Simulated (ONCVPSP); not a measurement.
# Se: generating and testing an ONCV potential

Task: generate the file, and judge it by its errors in other configurations, its logarithmic derivatives, its ghosts and its cutoff.

The numbers are computed with ONCVPSP 4.0.1.1 (patched build) (PBEsol, scalar-relativistic, spin-unpolarised reference atom).

## 1. The design

The settings as typed:

* element: selenium (Se, Z = 34)
* type: optimised norm-conserving Vanderbilt (ONCV)
* frozen core: [Ne]
* valence charge: 24
* reference configuration: 3s2 3p6 3d10 4s2 4p4
* partial waves: 3s+4s: rc 1.10 bohr, ncon 5, nbas 9, qcut 12.4 1/bohr, 2 projectors; 3p+4p: rc 1.20 bohr, ncon 4, nbas 7, qcut 10.2 1/bohr, 2 projectors; 3d: rc 1.10 bohr, ncon 4, nbas 8, qcut 11.6 1/bohr, local
* local potential: the d channel
* core correction: Teter function, fcfact 4.5, rcfact 1.75

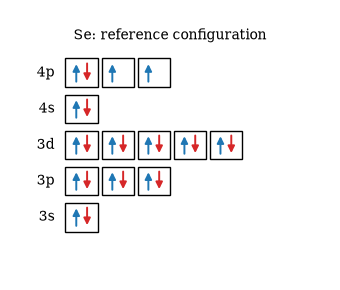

The outer shells as boxes. The arrows follow Hund's rule for the drawing; the calculation itself is spin-unpolarised.

An earlier all-electron run gives the scale for the radii.

All-electron outer shells of the reference configuration (PBEsol, scalar-relativistic, ld1.x):

```tsv
shell	level (eV)	outermost node (bohr)	outermost maximum (bohr)
2s	-1605.96	0.06	0.17
2p	-1412.93	–	0.13
3s	-213.09	0.24	0.50
3p	-152.76	0.21	0.50
3d	-53.12	–	0.45
4s	-17.29	0.70	1.51
4p	-6.51	0.74	1.80
```

## 2. The generation run

File Se.dat:

```
# ATOM AND REFERENCE CONFIGURATION
# atsym  z   nc   nv     iexc    psfile
  Se 34.00    3    5  -116133      upf
#
#   n    l    f
    1    0    2.00
    2    0    2.00
    2    1    6.00
    3    0    2.00
    3    1    6.00
    3    2   10.00
    4    0    2.00
    4    1    4.00
#
# PSEUDOPOTENTIAL AND OPTIMIZATION
# lmax
    2
#
#   l,   rc,      ep,       ncon, nbas, qcut
    0    1.10    0.00    5    9   12.40
    1    1.20    0.00    4    7   10.20
    2    1.10    0.00    4    8   11.60
#
# LOCAL POTENTIAL
# lloc, lpopt,  rc(5),   dvloc0
    2    5    1.10    0.00
#
# VANDERBILT-KLEINMAN-BYLANDER PROJECTORs
# l, nproj, debl
    0    2    3.90
    1    2    3.70
    2    0    2.50
#
# MODEL CORE CHARGE
# icmod, fcfact, rcfact
    3    4.50    1.75
#
# LOG DERIVATIVE ANALYSIS
# epsh1, epsh2, depsh
   -9.00    5.00    0.04
#
# OUTPUT GRID
# rlmax, drl
    6.00    0.01
#
# TEST CONFIGURATIONS
# ncnf
    4
# nvcnf
#   n    l    f
    5
    3    0    2.00
    3    1    6.00
    3    2   10.00
    4    0    2.00
    4    1    3.00
#
    5
    3    0    2.00
    3    1    6.00
    3    2   10.00
    4    0    2.00
    4    1    2.00
#
    5
    3    0    2.00
    3    1    6.00
    3    2   10.00
    4    0    2.00
    4    1    1.00
#
    5
    3    0    2.00
    3    1    6.00
    3    2   10.00
    4    0    1.00
    4    1    4.00
#
```

Launch:

```sh
$ oncvpsp.x < Se.dat > Se.out
```

What the program wrote to Se.out (without the consistency checks and plot data):

```text
ONCVPSP  (Optimized Norm-Conservinng Vanderbilt PSeudopotential)
scalar-relativistic version 4.0.1.1, modified

#   n    l    f        energy (Ha)
    1    0    2.00    -4.5919527E+02
    2    0    2.00    -5.9017896E+01
    2    1    6.00    -5.1924328E+01
    3    0    2.00    -7.8309237E+00
    3    1    6.00    -5.6136511E+00
    3    2   10.00    -1.9521133E+00
    4    0    2.00    -6.3547018E-01
    4    1    4.00    -2.3925070E-01

Reference configufation results
  iterations    24
  all-electron total energy (Ha)   -2.42830219D+03

Begin loop to  construct optimized pseudo wave functions
and semi-local pseudopoentials for all angular momenta

Calculating optimized projector #   1

 for l=   0

    Fraction of norm inside rc  0.980449
    Optimizing pswf for qcut=  12.42 a_B^-1,  ecut=  77.11 Ha
    Residual kinetic energy error=  4.79D-06 Ha

    Energy error per electron        Cutoff
         Ha          eV             Ha
         0.01000     0.27211       39.49
         0.00100     0.02721       54.86
         0.00010     0.00272       65.16
         0.00001     0.00027       73.90

Calculating optimized projector #   2

 for l=   0

    Fraction of norm inside rc  0.116350
    Optimizing pswf for qcut=  12.42 a_B^-1,  ecut=  77.11 Ha
    Residual kinetic energy error=  6.11D-06 Ha

    Energy error per electron        Cutoff
         Ha          eV             Ha
         0.01000     0.27211       29.06
         0.00100     0.02721       52.23
         0.00010     0.00272       64.88
         0.00001     0.00027       74.96

Calculating optimized projector #   1

 for l=   1

    Fraction of norm inside rc  0.982068
    Optimizing pswf for qcut=  10.20 a_B^-1,  ecut=  52.04 Ha
    Residual kinetic energy error=  2.12D-04 Ha

    Energy error per electron        Cutoff
         Ha          eV             Ha
         0.01000     0.27211       40.58
         0.00100     0.02721       47.24
         0.00010     0.00272       68.09
         0.00001     0.00027      110.91

Calculating optimized projector #   2

 for l=   1

    Fraction of norm inside rc  0.078975
    Optimizing pswf for qcut=  10.20 a_B^-1,  ecut=  52.04 Ha
    Residual kinetic energy error=  1.35D-04 Ha

    Energy error per electron        Cutoff
         Ha          eV             Ha
         0.01000     0.27211       34.96
         0.00100     0.02721       44.88
         0.00010     0.00272       53.81
         0.00001     0.00027      116.76

Calculating optimized projector #   1

 for l=   2

    Fraction of norm inside rc  0.919287
    Optimizing pswf for qcut=  11.59 a_B^-1,  ecut=  67.11 Ha
    Residual kinetic energy error=  2.36D-03 Ha

    Energy error per electron        Cutoff
         Ha          eV             Ha
         0.01000     0.27211       60.58
         0.00100     0.02721       97.84
         0.00010     0.00272      197.40
         0.00001     0.00027      274.58

Construct Vanderbilt / Kleinmman-Bylander projectors

B matrix Hermiticity error, ll=   0
   1   2    1.6672E-03

  Orthonormal projector coefficients  1.3394E+01 -1.3252E+01

B matrix Hermiticity error, ll=   1
   1   2    8.6893E-04

  Orthonormal projector coefficients  6.6598E+00 -5.6378E+00

Model core correction analysis
  based on d2Exc/dn_idn_j

d2excae - all-electron derivatives

   -4.833574D-02   -4.573785D-02   -3.846640D-02   -3.536240D-03
   -1.906293D-03
   -4.573796D-02   -4.486980D-02   -3.809413D-02   -4.028679D-03
   -2.186637D-03
   -3.846666D-02   -3.809428D-02   -3.835127D-02   -6.049060D-03
   -3.235775D-03
   -3.536207D-03   -4.028606D-03   -6.048810D-03   -3.033294D-02
   -2.399818D-02
   -1.906311D-03   -2.186646D-03   -3.235751D-03   -2.399859D-02
   -2.389504D-02

d2excps - pseudofunction derivatives with no core correction

   -6.259613D-02   -4.760609D-02   -3.847771D-02   -5.655509D-03
   -2.544846D-03
   -4.760761D-02   -4.529116D-02   -4.047977D-02   -4.378276D-03
   -2.394756D-03
   -3.847786D-02   -4.047982D-02   -3.925956D-02   -5.628528D-03
   -3.156547D-03
   -5.656773D-03   -4.378224D-03   -5.628276D-03   -3.050296D-02
   -2.402345D-02
   -2.545021D-03   -2.394775D-03   -3.156521D-03   -2.402386D-02
   -2.390768D-02

rms 2nd derivative error    3.054577E-03

rmatch, rhocmatch    0.2985  117.6878

Teter function model core charge with specified parameters

d2excps - pseudofunction derivatives with core correction

   -4.109130D-02   -3.842378D-02   -3.416122D-02   -3.448151D-03
   -1.876470D-03
   -3.842374D-02   -3.921571D-02   -3.703737D-02   -3.525356D-03
   -1.976824D-03
   -3.416113D-02   -3.703734D-02   -3.708961D-02   -5.254705D-03
   -2.926278D-03
   -3.448107D-03   -3.525271D-03   -5.254446D-03   -3.027249D-02
   -2.396056D-02
   -1.876477D-03   -1.976826D-03   -2.926248D-03   -2.396096D-02
   -2.387905D-02

rms 2nd derivative error    3.062120E-03

Pseudoatom total energy -357.074719

Diagnostic tests using Vanderbilt-Kleinman-Bylander pseudopotentials
  1 or more projectors used as specified by nproj input data

   l    rcore       rmatch      e in        delta e   norm test  slope test

   0   1.1063713   1.1399631  -7.8309237   0.0000014   1.0014549   1.0014043
   0   1.1063713   1.1399631  -0.6354702   0.0000137   1.0001292   1.0001117

   1   1.2030194   1.2395457  -5.6136511   0.0000009   1.0005284   1.0005037
   1   1.2030194   1.2395457  -0.2392507   0.0000134   1.0000456   1.0000338

   2   1.1063713   1.1399631  -1.9521133  -0.0000094   0.9999893   1.0000193

 Testing for bound ghosts
   n   l    E NL Schr. Eq   E Basis Diag.   E Cutoff

   1   0       -7.830922       -7.830913    287.13
       0                       -3.214899    287.13  WARNING - GHOST(-)
   2   0       -0.635456       -0.570169    287.13

   2   1       -5.613650       -5.613488    155.54
   3   1       -0.239237       -0.135248    155.54

 Testing for highly-localized positive-energy ghosts
       l    <radius>/rc     E Basis Diag.   E Cutoff

Test configuration 0

   n   l     f        eae           eps        diff
   1   0  2.0000 -459.19527451
   2   0  2.0000  -59.01789627
   2   1  6.0000  -51.92432822
   3   0  2.0000   -7.83092369   -7.83092226    1.43D-06
   3   1  6.0000   -5.61365113   -5.61365020    9.29D-07
   3   2 10.0000   -1.95211331   -1.95212269   -9.37D-06
   4   0  2.0000   -0.63547018   -0.63545645    1.37D-05
   4   1  4.0000   -0.23925070   -0.23923727    1.34D-05

    Total energies and differences
      AE_ref= -2.42830219D+03  AE_tst= -2.42830219D+03  dif=  0.00D+00
      PS_ref= -3.57074719D+02  PS_tst= -3.57074719D+02  dif=  0.00D+00
      PSP excitation error=  0.00D+00

Test configuration 1

   n   l     f        eae           eps        diff
   1   0  2.0000 -459.58638649
   2   0  2.0000  -59.40586824
   2   1  6.0000  -52.31271640
   3   0  2.0000   -8.21718438   -8.21841244   -1.23D-03
   3   1  6.0000   -5.99983704   -6.00073078   -8.94D-04
   3   2 10.0000   -2.33761893   -2.33829672   -6.78D-04
   4   0  2.0000   -0.98769296   -0.98778244   -8.95D-05
   4   1  3.0000   -0.56660317   -0.56663626   -3.31D-05

    Total energies and differences
      AE_ref= -2.42830219D+03  AE_tst= -2.42790346D+03  dif=  3.99D-01
      PS_ref= -3.57074719D+02  PS_tst= -3.56675929D+02  dif=  3.99D-01
      PSP excitation error= -6.60D-05

Test configuration 2

   n   l     f        eae           eps        diff
   1   0  2.0000 -460.04667676
   2   0  2.0000  -59.85982785
   2   1  6.0000  -52.76748483
   3   0  2.0000   -8.66754969   -8.67143087   -3.88D-03
   3   1  6.0000   -6.45001095   -6.45280684   -2.80D-03
   3   2 10.0000   -2.78640926   -2.78848785   -2.08D-03
   4   0  2.0000   -1.38431836   -1.38466926   -3.51D-04
   4   1  2.0000   -0.93678169   -0.93700059   -2.19D-04

    Total energies and differences
      AE_ref= -2.42830219D+03  AE_tst= -2.42715497D+03  dif=  1.15D+00
      PS_ref= -3.57074719D+02  PS_tst= -3.55927209D+02  dif=  1.15D+00
      PSP excitation error= -2.93D-04

Test configuration 3

   n   l     f        eae           eps        diff
   1   0  2.0000 -460.56606640
   2   0  2.0000  -60.36920882
   2   1  6.0000  -53.27812439
   3   0  2.0000   -9.17108021   -9.17944285   -8.36D-03
   3   1  6.0000   -6.95320328   -6.95922237   -6.02D-03
   3   2 10.0000   -3.28741798   -3.29188039   -4.46D-03
   4   0  2.0000   -1.81430489   -1.81514819   -8.43D-04
   4   1  1.0000   -1.33956753   -1.34024682   -6.79D-04

    Total energies and differences
      AE_ref= -2.42830219D+03  AE_tst= -2.42601934D+03  dif=  2.28D+00
      PS_ref= -3.57074719D+02  PS_tst= -3.54790985D+02  dif=  2.28D+00
      PSP excitation error= -8.90D-04

Test configuration 4

   n   l     f        eae           eps        diff
   1   0  2.0000 -459.64754762
   2   0  2.0000  -59.46548056
   2   1  6.0000  -52.37207996
   3   0  2.0000   -8.27778478   -8.28174748   -3.96D-03
   3   1  6.0000   -6.06010694   -6.06259832   -2.49D-03
   3   2 10.0000   -2.39652515   -2.39821518   -1.69D-03
   4   0  1.0000   -1.01902401   -1.01927353   -2.50D-04
   4   1  4.0000   -0.59172591   -0.59180929   -8.34D-05

    Total energies and differences
      AE_ref= -2.42830219D+03  AE_tst= -2.42747926D+03  dif=  8.23D-01
      PS_ref= -3.57074719D+02  PS_tst= -3.56251589D+02  dif=  8.23D-01
      PSP excitation error= -2.08D-04
```

It took 5 s on 1 thread of Neoverse-N1, shared host.

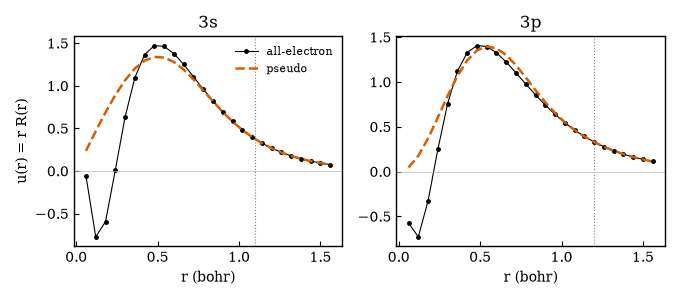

Bound waves of the atom and their pseudo partners (3s, 3p), with the matching radii dotted. The curves join 26 sampled radii, too few to resolve the innermost nodes.

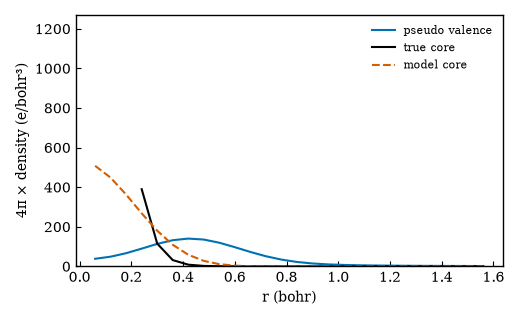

Valence density, true core and model core. The true core is left out near the nucleus, where the program caps it.

## 3. Transferability, from the output's test configurations

Energies count from the reference configuration 3s2 3p6 3d10 4s2 4p4; the error is all-electron less pseudo.

| valence configuration | charge | ΔE all-electron (eV) | error AE − PS (meV) |
| --- | --- | --- | --- |
| 3s2 3p6 3d10 4s2 4p3 | +1 | 10.850 | -1.8 |
| 3s2 3p6 3d10 4s2 4p2 | +2 | 31.217 | -8.0 |
| 3s2 3p6 3d10 4s2 4p1 | +3 | 62.119 | -24 |
| 3s2 3p6 3d10 4s1 4p4 | +1 | 22.393 | -5.7 |

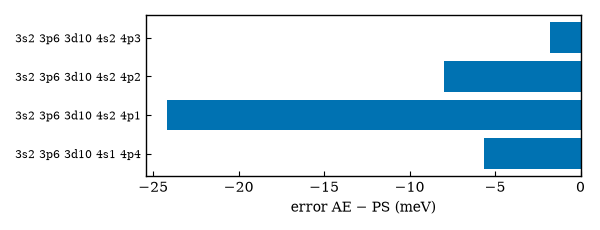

Error of the potential in each test configuration.

## 4. Scattering by logarithmic derivatives

Taken from the files of the generation run. The phase is arctan(r·R′/R) of the radial function R, unwrapped, with energies in Ha. A pole is an energy at which the radial function vanishes at the test radius. The pseudo phase is shifted by a multiple of π to meet the all-electron one at the reference energy. Levels narrower than the energy grid can be missing from the poles. The last column is the largest difference on the grid between −0.5 and +0.5 Ha.

| channel | radius (bohr) | reference (Ha) | poles AE | poles PS | window around the reference with phases within 0.05 rad (Ha) | largest difference near zero (rad) |
| --- | --- | --- | --- | --- | --- | --- |
| s | 1.12 | -0.64 | -7.41 | -7.42, -3.13 | -2.2 to 0.8 | 0.030 |
| p | 1.22 | -0.24 | -5.31 | -5.31 | the whole range | 0.000 |
| d | 1.12 | -1.95 | -1.25 | -1.14 | -2.4 to -0.8 | 0.133 |

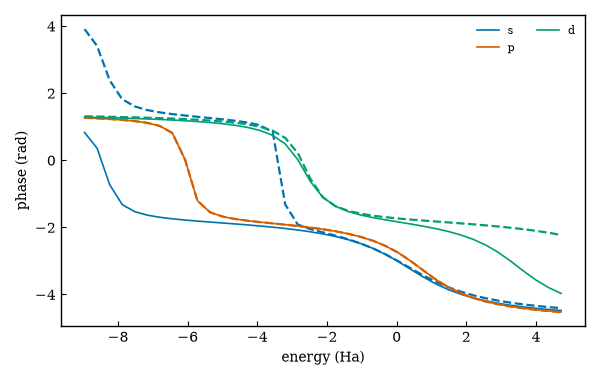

All-electron (solid) and pseudo (dashed) phases against energy.

## 5. Plane-wave cutoff and ghosts

From the same output: the cutoffs (Ha) at which the residual kinetic energy of the hardest occupied pseudo-wave falls to 1 and 0.1 mHa per electron are 98 Ha and 197 Ha.

The program's own ghost test: GHOST(-) flagged for s at -87.5 eV; no localised positive-energy state flagged.

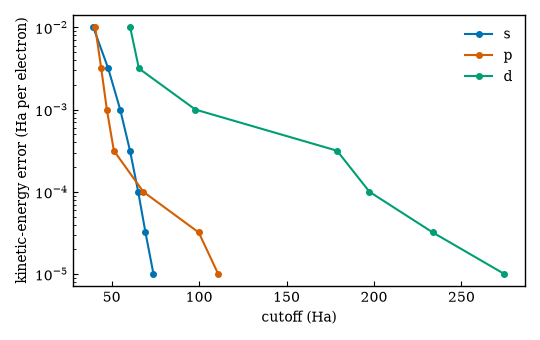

Convergence profile of the first projector's wave in each channel.

## 6. What came out

| quantity | value |
| --- | --- |
| cutoffs for 1 and 0.1 mHa per electron, occupied waves | 98 Ha and 197 Ha |
| bound ghosts | s at -87.48 eV |
| GHOST(+) flags | none at low energy |
| largest test error (AE − PS) | -24 meV, for 3s2 3p6 3d10 4s2 4p1 |
| largest phase difference near zero energy, channels read | 0.133 rad |
| rms error of d²Exc/dn², without and with the model core | 3.05 and 3.06 mHa |

**Reading.** It has a bound ghost (s), a state that the atom doesn't have, and that rules the file out. The worst unpolarised test, 3s2 3p6 3d10 4s2 4p1, is off by 24 meV on 62.1 eV; by total energies transferability rates as good. Atomic tests can pass in spite of a ghost, since they solve only for the levels asked. By its cutoff, 98 Ha for the looser tolerance, it is very hard. At the looser tolerance the 3d wave is the slowest; 3s needs 55 Ha. Near zero energy the largest phase difference among the channels read is 0.13 rad, in the d channel. The pseudo curves have a pole with no partner nearby in the atom's: s at -3.13 Ha.
